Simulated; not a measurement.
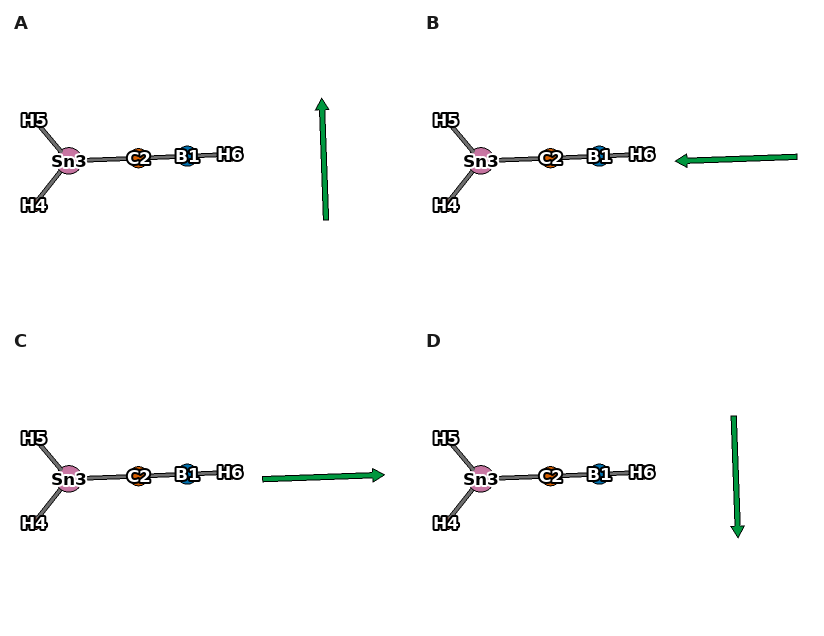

The same molecule four times, each with an arrow. The computed structure is the end point of a PBE-D4/def2-SVP optimisation. No frequency run is at hand to confirm it as a minimum. Properties computed with RKS PBE-D4/def2-SVP, core potentials on Sn.

> Which arrow points along the dipole moment, from the negative to the positive end?

B. The dipole moment is 2.55 D; it points from the side of H6 to the side of H4, H5 (the outermost atoms at the two ends).

Timing: the run behind this (6 atoms in its input) took 23 s of wall time on 2 threads of Arm Neoverse V2. The host was shared, so the time is rough. The program was a development build.
